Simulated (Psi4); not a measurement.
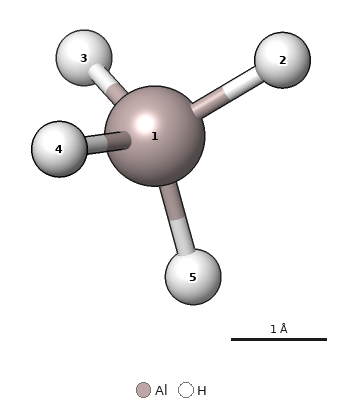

**Figure 1.** The input geometry (ball-and-stick view, seen at a tilt; atoms are numbered from 1 in the order of the input). Sticks mark near contacts. Bond lengths as drawn: Al–H 1.63 Å.

**AlH$_{4}$ (charge −1): geometry relaxation (part 1 of 3)**

- system: AlH$_{4}$, charge −1, SMILES [AlH4-]
- method: B97-3c/def2-mTZVP, RKS (Psi4 1.11)

The geometry comes from this level: GFN2-xTB.

Output
```
Psi4 1.11 release

gradient() will perform analytic gradient computation.

   => Loading Basis Set <=

    Name: DEF2-MTZVP
    Role: ORBITAL
    Keyword: BASIS

   => B973C: Empirical Dispersion <=

        s6 =       1.000000
        s8 =       1.500000
        a1 =       0.370000
        a2 =       4.100000
        s9 =       1.000000

         ---------------------------------------------------------
                                   SCF
                              RKS Reference
                        1 Threads,   1525 MiB Core
         ---------------------------------------------------------

  ==> Geometry <==

    Molecular point group: c1
    Full point group: C1

    Geometry (in Angstrom), charge = -1, multiplicity = 1:

       Center              X                  Y                   Z               Mass
    ------------   -----------------  -----------------  -----------------  -----------------
         AL          -0.000095779311    -0.000131676008    -0.000066204300    26.981538530000
         H           -0.000095779311    -0.000131676008     1.627484795700     1.007825032230
         H           -0.000095779311     1.535271331116    -0.539876135367     1.007825032230
         H           -1.328035778855    -0.767550904975    -0.544527768385     1.007825032230
         H            1.330791545634    -0.764063513949    -0.541308467345     1.007825032230

  Running in c1 symmetry.

  Rotational constants: A =      2.37020  B =      2.36768  C =      2.36687 [cm^-1]
  Rotational constants: A =  71056.82981  B =  70981.27322  C =  70956.98894 [MHz]
  Nuclear repulsion =   18.102886165227400

  Charge       = -1
  Multiplicity = 1
  Electrons    = 18
  Nalpha       = 9
  Nbeta        = 9

  ==> Algorithm <==

  SCF Algorithm Type is DF.
  DIIS enabled.
  MOM disabled.
  Fractional occupation disabled.
  Guess Type is SAD.
  Energy threshold   = 1.00e-08
  Density threshold  = 1.00e-08
  Integral threshold = 1.00e-12

  ==> Primary Basis <==

  Basis Set: DEF2-MTZVP
    Blend: DEF2-MTZVP
    Number of shells: 22
    Number of basis functions: 34
    Number of Cartesian functions: 35
    Spherical Harmonics?: true
    Max angular momentum: 2

  ==> DFT Potential <==

   => LibXC <=

    Version 7.1.2

   => Composite Functional: B973C <=

    Deriv               =              1
    GGA                 =           TRUE
    Meta                =          FALSE

    Exchange Hybrid     =          FALSE
    MP2 Hybrid          =          FALSE

   => Exchange-Correlation Functionals <=

   => LibXC Density Thresholds  <==

    XC_GGA_XC_B97_3C:  1.00E-14

   => Molecular Quadrature <=

    Radial Scheme          =       TREUTLER
    Pruning Scheme         =           NONE
    Nuclear Scheme         =       TREUTLER

    Blocking Scheme        =         OCTREE
    BS radius alpha        =              1
    Pruning alpha          =              1
    Radial Points          =             75
    Spherical Points       =            302
    Total Points           =         109814
    Total Blocks           =            887
    Max Points             =            256
    Max Functions          =             34
    Weights Tolerance      =       1.00E-15

   => Loading Basis Set <=

    Name: (DEF2-MTZVP AUX)
    Role: JKFIT
    Keyword: DF_BASIS_SCF

  ==> Integral Setup <==

  DFHelper Memory: AOs need 0.002 GiB; user supplied 1.021 GiB.
  SCF_SUBTYPE=INCORE selected. In-core MEM_DF algorithm will be used.
  Using in-core AOs.

  ==> MemDFJK: Density-Fitted J/K Matrices <==

    J tasked:                   Yes
    K tasked:                    No
    wK tasked:                   No
    Memory [MiB]:              1045
    Algorithm:                 Core
    Schwarz Cutoff:           1E-12
    Mask sparsity (%):       0.0000
    Fitting Condition:        1E-10

   => Auxiliary Basis Set <=

  Basis Set: (DEF2-MTZVP AUX)
    Blend: DEF2-UNIVERSAL-JKFIT
    Number of shells: 62
    Number of basis functions: 200
    Number of Cartesian functions: 235
    Spherical Harmonics?: true
    Max angular momentum: 4

  Cached 100.0% of DFT collocation blocks in 0.097 [GiB].

  Minimum eigenvalue in the overlap matrix is 9.6283450127E-03.
  Reciprocal condition number of the overlap matrix is 2.0969005257E-03.
    Using symmetric orthogonalization.

  ==> Pre-Iterations <==

  SCF Guess: Superposition of Atomic Densities via on-the-fly atomic UHF (no occupation information).

   -------------------------
    Irrep   Nso     Nmo
   -------------------------
     A         34      34
   -------------------------
    Total      34      34
   -------------------------

  ==> Iterations <==

                           Total Energy        Delta E     RMS |[F,P]|

   @DF-RKS iter SAD:  -244.29968548736494   -2.44300e+02   0.00000e+00
   @DF-RKS iter   1:  -244.66711116191451   -3.67426e-01   1.05842e-02 DIIS/ADIIS
   @DF-RKS iter   2:  -244.73308645044995   -6.59753e-02   7.63357e-03 DIIS/ADIIS
   @DF-RKS iter   3:  -244.77873016021877   -4.56437e-02   8.44929e-04 DIIS/ADIIS
   @DF-RKS iter   4:  -244.77913338194759   -4.03222e-04   1.17366e-04 DIIS/ADIIS
   @DF-RKS iter   5:  -244.77914568397605   -1.23020e-05   7.21734e-06 DIIS
   @DF-RKS iter   6:  -244.77914574030615   -5.63301e-08   1.26720e-06 DIIS
   @DF-RKS iter   7:  -244.77914574252392   -2.21777e-09   1.96569e-08 DIIS
   @DF-RKS iter   8:  -244.77914574252426   -3.41061e-13   8.61758e-09 DIIS
  Energy and wave function converged.

  ==> Post-Iterations <==

   Electrons on quadrature grid:
      Ntotal   =   18.0000006704 ; deviation = 6.704e-07

    Orbital Energies [Eh]
    ---------------------

    Doubly Occupied:

       1A    -55.093307     2A     -3.704181     3A     -2.306608
       4A     -2.306604     5A     -2.306598     6A     -0.154955
       7A     -0.037350     8A     -0.037188     9A     -0.037099

    Virtual:

      10A      0.214109    11A      0.214181    12A      0.214320
      13A      0.287950    14A      0.330925    15A      0.368854
      16A      0.368905    17A      0.368918    18A      0.567611
      19A      0.567753    20A      0.567999    21A      0.608159
      22A      0.876495    23A      0.876496    24A      1.072472
      25A      1.072726    26A      1.072749    27A      2.235044
      28A      2.235068    29A      2.235212    30A      2.580013
      31A      2.580071    32A      2.580152    33A      2.669548
      34A      6.568176

    Final Occupation by Irrep:
              A
    DOCC [     9 ]
    NA   [     9 ]
    NB   [     9 ]

  @DF-RKS Final Energy:  -244.77914574252426

   => Energetics <=

    Nuclear Repulsion Energy =             18.1028861652273996
    One-Electron Energy =                -379.6534398818143359
    Two-Electron Energy =                 137.0230080755748645
    DFT Exchange-Correlation Energy =     -20.2435496848959282
    Empirical Dispersion Energy =          -0.0080504166162604
    VV10 Nonlocal Energy =                  0.0000000000000000
    Total Energy =                       -244.7791457425242641

Computation Completed

Properties will be evaluated at   0.000000,   0.000000,   0.000000 [a0]

Properties computed using the SCF density matrix

 Multipole Moments:

 ------------------------------------------------------------------------------------
     Multipole            Electronic (a.u.)      Nuclear  (a.u.)        Total (a.u.)
 ------------------------------------------------------------------------------------

 L = 1.  Multiply by 2.5417464519 to convert [e a0] to [Debye]
 Dipole X            :         -0.0044653            0.0024927           -0.0019727
 Dipole Y            :         -0.0064136            0.0034269           -0.0029867
 Dipole Z            :         -0.0032591            0.0017230           -0.0015361
 Magnitude           :                                                    0.0038950

 ------------------------------------------------------------------------------------

	total time  =          3 seconds =       0.05 minutes

         ------------------------------------------------------------
                                   SCF GRAD
         ------------------------------------------------------------

  ==> Geometry <==

    Molecular point group: c1
    Full point group: C1

    Geometry (in Angstrom), charge = -1, multiplicity = 1:

       Center              X                  Y                   Z               Mass
    ------------   -----------------  -----------------  -----------------  -----------------
         AL          -0.000095779311    -0.000131676008    -0.000066204300    26.981538530000
         H           -0.000095779311    -0.000131676008     1.627484795700     1.007825032230
         H           -0.000095779311     1.535271331116    -0.539876135367     1.007825032230
         H           -1.328035778855    -0.767550904975    -0.544527768385     1.007825032230
         H            1.330791545634    -0.764063513949    -0.541308467345     1.007825032230

  Nuclear repulsion =   18.102886165227396

  ==> Basis Set <==

  Basis Set: DEF2-MTZVP
    Blend: DEF2-MTZVP
    Number of shells: 22
    Number of basis functions: 34
    Number of Cartesian functions: 35
    Spherical Harmonics?: true
    Max angular momentum: 2

  ==> DFJKGrad: Density-Fitted SCF Gradients <==

    Gradient:                    1
    J tasked:                  Yes
    K tasked:                   No
    wK tasked:                  No
    Integrals threads:           1
    Memory [MiB]:             1144
    Schwarz Cutoff:          1E-12
    Fitting Condition:       1E-10

   => Auxiliary Basis Set <=

  Basis Set: (DEF2-MTZVP AUX)
    Blend: DEF2-UNIVERSAL-JKFIT
    Number of shells: 62
    Number of basis functions: 200
    Number of Cartesian functions: 235
    Spherical Harmonics?: true
    Max angular momentum: 4

   => Molecular Quadrature <=

    Radial Scheme          =       TREUTLER
    Pruning Scheme         =           NONE
    Nuclear Scheme         =       TREUTLER

    Blocking Scheme        =         OCTREE
    BS radius alpha        =              1
    Pruning alpha          =              1
    Radial Points          =             75
    Spherical Points       =            302
    Total Points           =         109814
    Total Blocks           =            887
    Max Points             =            256
    Max Functions          =             34
    Weights Tolerance      =       1.00E-15

  -Total Gradient:
     Atom            X                  Y                   Z
    ------   -----------------  -----------------  -----------------
       1       -0.000052336515    -0.000148504143    -0.000084065575
       2        0.000062309283     0.000062778086    -0.004904452278
       3        0.000038226045    -0.004618325237     0.001679859368
       4        0.003971454262     0.002321099480     0.001627755493
       5       -0.004015909478     0.002384076207     0.001684356898

	total time  =          0 seconds =       0.00 minutes

    			-----------------------------------------

    			 OPTKING 3.0: for geometry optimizations

    			        with contributions from

    			-----------------------------------------

	                            ===> Fragment 1 <==

	 Z (Atomic Numbers)          Masses                          Geom
	      13.000000            26.981539         -0.00018100 -0.00024883 -0.00012511
	       1.000000             1.007825         -0.00018100 -0.00024883  3.07550054
	       1.000000             1.007825         -0.00018100  2.90124234 -1.02021804
	       1.000000             1.007825         -2.50962391 -1.45046100 -1.02900835
	       1.000000             1.007825          2.51483155 -1.44387078 -1.02292475

	 - Coordinate -           - BOHR/RAD -       - ANG/DEG -
	 R(1,2)           =         3.075626           1.627551
	 R(1,3)           =         3.075588           1.627531
	 R(1,4)           =         3.075552           1.627512
	 R(1,5)           =         3.074972           1.627205
	 B(2,1,3)         =         1.908874         109.370420
	 B(2,1,4)         =         1.911909         109.544333
	 B(2,1,5)         =         1.909878         109.427926
	 B(3,1,4)         =         1.911214         109.504490
	 B(3,1,5)         =         1.909832         109.425328
	 B(4,1,5)         =         1.912088         109.554580
	 O(2,1,3,4)       =         0.955507          54.746528
	 O(2,1,3,5)       =        -0.958228         -54.902399
	 O(2,1,4,5)       =         0.954066          54.663936
	 O(3,1,2,4)       =        -0.955856         -54.766523
	 O(3,1,2,5)       =         0.958250          54.903703
	 O(3,1,4,5)       =        -0.954808         -54.706480
	 O(4,1,2,3)       =         0.954340          54.679674
	 O(4,1,2,5)       =        -0.952963         -54.600780
	 O(4,1,3,5)       =         0.953682          54.641933
	 O(5,1,2,3)       =        -0.957748         -54.874902
	 O(5,1,2,4)       =         0.953976          54.658804
	 O(5,1,3,4)       =        -0.954370         -54.681392

	        --- Internal Coordinate Step in ANG or DEG, aJ/ANG or AJ/DEG ---
	-------------------------------------------------------------------------------
	           Coordinate      Previous         Force          Change          New
	           ----------      --------        ------          ------        ------
	               R(1,2)       1.62755        0.04041        0.02097       1.64852
	               R(1,3)       1.62753        0.04049        0.02100       1.64854
	               R(1,4)       1.62751        0.04019        0.02085       1.64836
	               R(1,5)       1.62721        0.04090        0.02120       1.64841
	             B(2,1,3)     109.37042        0.00000        0.03102     109.40144
	             B(2,1,4)     109.54433       -0.00000       -0.02502     109.51931
	             B(2,1,5)     109.42793        0.00000        0.01550     109.44342
	             B(3,1,4)     109.50449       -0.00000       -0.00891     109.49558
	             B(3,1,5)     109.42533        0.00000        0.01142     109.43675
	             B(4,1,5)     109.55458       -0.00000       -0.02388     109.53070
	           O(2,1,3,4)      54.74653        0.00000       -0.00147      54.74505
	           O(2,1,3,5)     -54.90240        0.00000        0.05210     -54.85030
	           O(2,1,4,5)      54.66394        0.00000        0.02156      54.68549
	           O(3,1,2,4)     -54.76652        0.00000        0.00957     -54.75695
	           O(3,1,2,5)      54.90370       -0.00000       -0.05006      54.85365
	           O(3,1,4,5)     -54.70648       -0.00000       -0.00947     -54.71595
	           O(4,1,2,3)      54.67967        0.00000        0.01839      54.69807
	           O(4,1,2,5)     -54.60078       -0.00000       -0.04115     -54.64193
	           O(4,1,3,5)      54.64193        0.00000        0.02708      54.66901
	           O(5,1,2,3)     -54.87490        0.00000        0.04227     -54.83263
	           O(5,1,2,4)      54.65880        0.00000        0.02099      54.67979
	           O(5,1,3,4)     -54.68139       -0.00000       -0.01697     -54.69837
	-------------------------------------------------------------------------------

	                                 ==> Convergence Check <==

	Measures of convergence in internal coordinates in au.

	Criteria marked as inactive (o), active & met (*), and active & unmet ( ).
```

Time and hardware: the Psi4 run behind this (5 atoms in its input) took 6 s of wall time on one thread of Intel Xeon 6975P-C (Granite Rapids). Launch command: `psi4 calc.dat calc.out -n 1`. The host was shared with other jobs.
